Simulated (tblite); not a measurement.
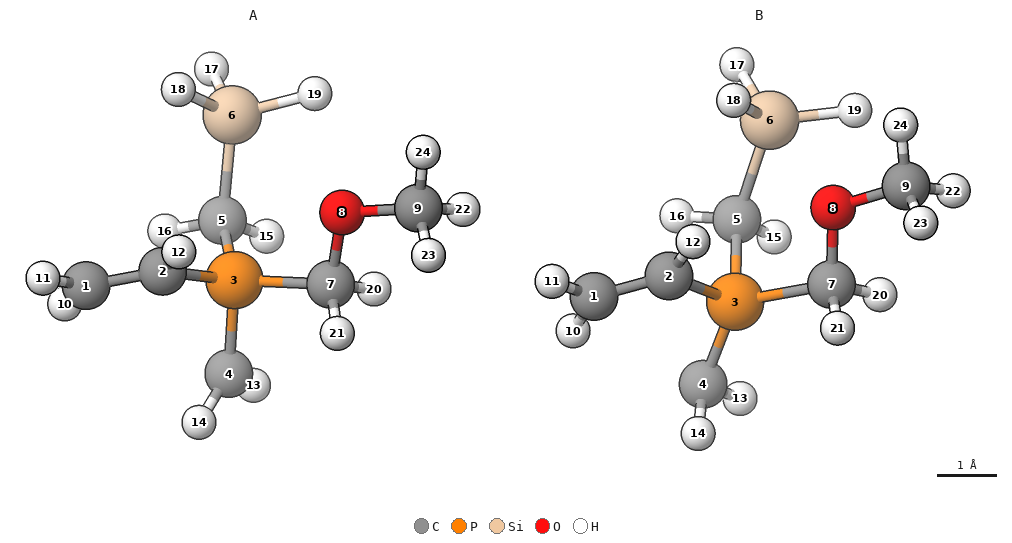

Two geometries of C6H15OPSi, drawn at one scale. One is the start of a relaxation, the other its converged end. The picture is a ball-and-stick view, seen at a tilt.

Method: GFN2-xTB geometry optimisation, gas phase in tblite. 

Which geometry has the lower energy?

Structure B is the relaxed one. The atom that moves furthest after the best rigid fit is H18 (1.03 Å). Largest moves by element: H 1.03 Å, Si 0.66 Å, C 0.64 Å, P 0.45 Å, O 0.33 Å. Near-neighbour distances that change, for instance: Si6–O8 3.486 → 2.620 Å, P3–C7 1.758 → 1.898 Å, C2–P3 1.694 → 1.801 Å, C5–Si6 1.836 → 1.907 Å. Bond angles that change, for instance: C4–P3–C7 99.5° → 128.9°, C2–P3–C7 115.2° → 98.5°, C5–P3–C7 115.1° → 99.7°. After 121 geometry steps the energy has fallen by 1.842 eV. The run took 1.1 s on 1 thread of Arm Neoverse V2, with other jobs on the host.
